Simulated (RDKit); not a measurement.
# C7H8 (6-methylfulvene): levels of theory compared

Wanted: a comparison of 3 runs (MMFF94, UFF, extended Hückel) of C7H8 (6-methylfulvene). Input form: a Python script.

The results are computed with RDKit 2026.09.1.

**1. The structure to begin with**

C7H8 has 15 atoms, charge 0, and is taken as a singlet. As SMILES, `CC=C1C=CC=C1`. The coordinates come from a GFN2-xTB relaxation.

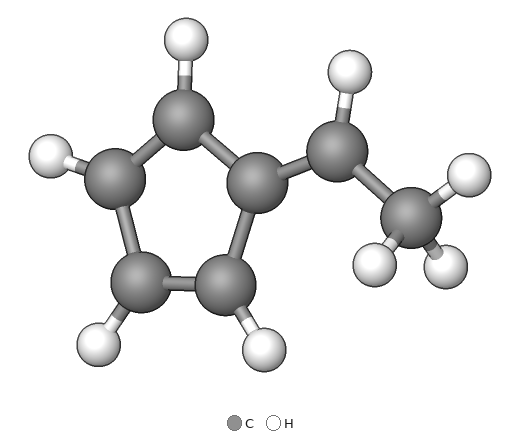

The structure, seen from a chosen angle (carbon grey, hydrogen white).

**2. A single-point energy at MMFF94 (run 1)**

File mol.sdf:

```

     RDKit          3D

 15 15  0  0  0  0  0  0  0  0999 V2000
    0.5102   -1.6939    1.6415 C   0  0  0  0  0  0  0  0  0  0  0  0
   -0.0271   -1.3893    0.2851 C   0  0  0  0  0  0  0  0  0  0  0  0
   -0.1199   -0.1594   -0.2426 C   0  0  0  0  0  0  0  0  0  0  0  0
    0.2664    1.1122    0.3601 C   0  0  0  0  0  0  0  0  0  0  0  0
    0.0013    2.0917   -0.5230 C   0  0  0  0  0  0  0  0  0  0  0  0
   -0.5642    1.5052   -1.7262 C   0  0  0  0  0  0  0  0  0  0  0  0
   -0.6388    0.1722   -1.5665 C   0  0  0  0  0  0  0  0  0  0  0  0
   -0.0733   -1.1806    2.4055 H   0  0  0  0  0  0  0  0  0  0  0  0
    1.5387   -1.3445    1.7300 H   0  0  0  0  0  0  0  0  0  0  0  0
    0.4862   -2.7611    1.8436 H   0  0  0  0  0  0  0  0  0  0  0  0
   -0.3634   -2.2316   -0.3064 H   0  0  0  0  0  0  0  0  0  0  0  0
    0.6873    1.2150    1.3423 H   0  0  0  0  0  0  0  0  0  0  0  0
    0.1684    3.1459   -0.3907 H   0  0  0  0  0  0  0  0  0  0  0  0
   -0.8638    2.0742   -2.5881 H   0  0  0  0  0  0  0  0  0  0  0  0
   -1.0079   -0.5559   -2.2644 H   0  0  0  0  0  0  0  0  0  0  0  0
  2  1  1  0
  3  2  2  0
  4  3  1  0
  5  4  2  0
  6  5  1  0
  7  6  2  0
  7  3  1  0
  8  1  1  0
  9  1  1  0
 10  1  1  0
 11  2  1  0
 12  4  1  0
 13  5  1  0
 14  6  1  0
 15  7  1  0
M  END
$$$$
```

File job.py:

```python
import json
import numpy as np
from rdkit import Chem
from rdkit.Chem import AllChem

m = Chem.MolFromMolFile("mol.sdf", removeHs=False)
symbols = [a.GetSymbol() for a in m.GetAtoms()]
start = m.GetConformer().GetPositions().copy()

props = AllChem.MMFFGetMoleculeProperties(m, mmffVariant="MMFF94")
ff = AllChem.MMFFGetMoleculeForceField(m, props)
e = ff.CalcEnergy()
g = np.array(ff.CalcGrad()).reshape(-1, 3)
print(f"MMFF94 energy {e:.5f} kcal/mol, gradient norm {np.linalg.norm(g):.4f} kcal/mol/angstrom")
print("atom  type  charge   gradient")
for i, a in enumerate(symbols):
    print(f"{a:<2}{i + 1:<3} {props.GetMMFFAtomType(i):4d} {props.GetMMFFPartialCharge(i):8.4f}  " + " ".join(f"{c:9.4f}" for c in g[i]))
names = ["Bond", "Angle", "StretchBend", "Oop", "Torsion", "VdW", "Ele"]
terms = []
for name in names:
    for other in names:
        getattr(props, f"SetMMFF{other}Term")(other == name)
    terms.append(AllChem.MMFFGetMoleculeForceField(m, props).CalcEnergy())
    print(f"{name:<12} {terms[-1]:11.5f} kcal/mol")
json.dump(dict(symbols=symbols, start=start.tolist(), energy=e, gradient=g.tolist(), charges_other=[props.GetMMFFPartialCharge(i) for i in range(len(symbols))], atom_types=[str(props.GetMMFFAtomType(i)) for i in range(len(symbols))], energy_term_names=names, energy_terms=terms), open("results.json", "w"))
```

Launch:

```bash
$ python job.py
```

Standard output:

```text
MMFF94 energy 23.48674 kcal/mol, gradient norm 27.5886 kcal/mol/angstrom
atom  type  charge   gradient
C 1      1   0.1382    -0.6535   -8.9083    0.6008
C 2      2  -0.2882     0.8050   -6.2952    3.1594
C 3      2   0.0000     0.8450  -15.0722    6.2710
C 4      2  -0.1500     0.0354    5.0692   -1.2790
C 5      2  -0.1500     1.5030    8.0485    1.4728
C 6      2  -0.1500    -2.7762    3.9686   -7.4668
C 7      2  -0.1500    -0.5831    6.1737   -3.1351
H 8      5   0.0000     3.8556    1.1820   -3.0553
H 9      5   0.0000    -4.5848    2.0758    0.4533
H 10     5   0.0000     0.4514    4.9857   -0.0662
H 11     5   0.1500     0.6583    3.5463    0.7368
H 12     5   0.1500    -1.5131   -2.5937   -2.8444
H 13     5   0.1500    -0.7460   -2.1342   -1.2896
H 14     5   0.1500     1.0454   -0.2862    2.4742
H 15     5   0.1500     1.6578    0.2401    3.9682
Bond             1.22078 kcal/mol
Angle           24.89387 kcal/mol
StretchBend     -1.46384 kcal/mol
Oop              0.00001 kcal/mol
Torsion          1.06096 kcal/mol
VdW              3.22502 kcal/mol
Ele             -5.45006 kcal/mol
```

Wall time 0.16 s (1 thread of Arm Neoverse V2, shared host).

**3. The energy at UFF (run 2)**

mol.sdf is that of step 2.

File ff.py:

```python
import json
import numpy as np
from rdkit import Chem
from rdkit.Chem import AllChem

m = Chem.MolFromMolFile("mol.sdf", removeHs=False)
symbols = [a.GetSymbol() for a in m.GetAtoms()]
start = m.GetConformer().GetPositions().copy()

ff = AllChem.UFFGetMoleculeForceField(m)
e = ff.CalcEnergy()
g = np.array(ff.CalcGrad()).reshape(-1, 3)
print(f"UFF energy {e:.5f} kcal/mol, gradient norm {np.linalg.norm(g):.4f} kcal/mol/angstrom")
json.dump(dict(symbols=symbols, start=start.tolist(), energy=e, gradient=g.tolist()), open("results.json", "w"))
```

Launch:

```bash
$ python ff.py
```

Standard output:

```text
UFF energy 32.80954 kcal/mol, gradient norm 53.1280 kcal/mol/angstrom
```

Run time: 0.16 s. Hardware: 1 thread of Arm Neoverse V2, shared host.

**4. Energy and one-electron properties at extended Hückel (run 3)**

File mol.xyz:

```xyz
15

C      0.510230    -1.693890     1.641500
C     -0.027130    -1.389340     0.285060
C     -0.119920    -0.159440    -0.242580
C      0.266380     1.112240     0.360130
C      0.001290     2.091670    -0.523040
C     -0.564180     1.505220    -1.726240
C     -0.638840     0.172160    -1.566540
H     -0.073290    -1.180640     2.405520
H      1.538680    -1.344540     1.729970
H      0.486240    -2.761090     1.843580
H     -0.363430    -2.231570    -0.306380
H      0.687340     1.214980     1.342280
H      0.168420     3.145910    -0.390740
H     -0.863850     2.074230    -2.588130
H     -1.007940    -0.555890    -2.264390
```

File ff.py:

```python
# eht eht with RDKit
import json
import numpy as np
from rdkit import Chem
from rdkit.Chem import AllChem
from rdkit.Chem import rdDetermineBonds
from rdkit.Chem import rdEHTTools

mol = Chem.MolFromXYZFile("mol.xyz")
symbols = [a.GetSymbol() for a in mol.GetAtoms()]
start = mol.GetConformer().GetPositions().copy()

ok, res = rdEHTTools.RunMol(mol, keepOverlapAndHamiltonianMatrices=True)
if not ok:
    raise RuntimeError("the extended Hueckel run failed")
eps = np.array(res.GetOrbitalEnergies())
nel = res.numElectrons
homo = (nel + 1) // 2 - 1
print(f"{res.numOrbitals} orbitals, {nel} valence electrons, sum of one-electron energies {res.totalEnergy:.4f} eV")
for i in range(max(0, homo - 8), min(len(eps), homo + 4)):
    print(f"{i + 1:4d} {eps[i]:10.4f} eV", "(HOMO)" if i == homo else "(LUMO)" if i == homo + 1 else "")
q = np.array(res.GetAtomicCharges())
print("Mulliken charges:", " ".join(f"{a}{i + 1}={c:+.3f}" for i, (a, c) in enumerate(zip(symbols, q))))
op = res.GetReducedOverlapPopulationMatrix()
pairs = [(k, i, op[i * (i + 1) // 2 + k]) for i in range(len(symbols)) for k in range(i) if abs(op[i * (i + 1) // 2 + k]) > 0.1]
print("reduced overlap populations above 0.1")
for k, i, p in pairs:
    print(f"  {symbols[k]}{k + 1}-{symbols[i]}{i + 1} {p:7.3f}")
json.dump(dict(symbols=symbols, start=start.tolist(), energy=res.totalEnergy * 23.060548, homo=eps[homo], lumo=eps[homo + 1] if homo + 1 < len(eps) else None, orbital_energies=eps.round(4).tolist(), charges_mulliken=q.tolist(), bond_orders=[[k + 1, i + 1, round(p, 4)] for k, i, p in pairs], nel=nel), open("results.json", "w"))
```

Launch:

```bash
$ python ff.py
```

Standard output:

```text
36 orbitals, 36 valence electrons, sum of one-electron energies -640.6124 eV
  10   -15.4329 eV
  11   -14.8194 eV
  12   -14.5710 eV
  13   -14.3735 eV
  14   -13.8384 eV
  15   -13.4541 eV
  16   -13.2319 eV
  17   -12.6549 eV
  18   -12.2256 eV (HOMO)
  19    -9.8068 eV (LUMO)
  20    -6.3351 eV
  21    -5.4835 eV
Mulliken charges: C1=-0.059 C2=+0.153 C3=+0.010 C4=-0.117 C5=-0.066 C6=-0.077 C7=-0.108 H8=+0.039 H9=+0.039 H10=+0.021 H11=+0.028 H12=+0.037 H13=+0.032 H14=+0.033 H15=+0.036
reduced overlap populations above 0.1
  C1-C2   0.801
  C2-C3   1.223
  C3-C4   0.913
  C3-C5  -0.125
  C4-C5   1.228
  C3-C6  -0.125
  C4-C6  -0.119
  C5-C6   0.922
  C3-C7   0.909
  C4-C7  -0.131
  C5-C7  -0.119
  C6-C7   1.228
  C1-H8   0.778
  C1-H9   0.778
  C1-H10   0.793
  C2-H11   0.802
  C4-H12   0.802
  C5-H13   0.800
  C6-H14   0.800
  C7-H15   0.801
```

It took 0.16 s on 1 thread of Arm Neoverse V2, shared host.

Atomic charges (e):

| atom | Mulliken |
| --- | --- |
| C1 | -0.059 |
| C2 | +0.153 |
| C3 | +0.010 |
| C4 | -0.117 |
| C5 | -0.066 |
| C6 | -0.077 |
| C7 | -0.108 |
| H8 | +0.039 |
| H9 | +0.039 |
| H10 | +0.021 |
| H11 | +0.028 |
| H12 | +0.037 |
| H13 | +0.032 |
| H14 | +0.033 |
| H15 | +0.036 |

**5. The series**

| run | level | task | energy (Eh) | largest force (eV/Å) | wall time |
| --- | --- | --- | --- | --- | --- |
| 1 | MMFF94 | energy | 0.037429 | 0.709 | 0.16 s |
| 2 | UFF | energy | 0.052285 | 0.887 | 0.16 s |
| 3 | extended Hückel | properties | -23.542071 | – | 0.16 s |

**6. Summary of results**

| quantity | value |
| --- | --- |
| run 3: sum of orbital energies | -23.54207 Eh |
| run 3: HOMO energy | -12.23 eV |
| run 3: LUMO energy | -9.81 eV |
| run 3: HOMO–LUMO gap | 2.42 eV |

In words: Force-field and semi-empirical energies have zeros of their own, so their totals don't compare. All runs together took 0.48 s, the longest 0.16 s.
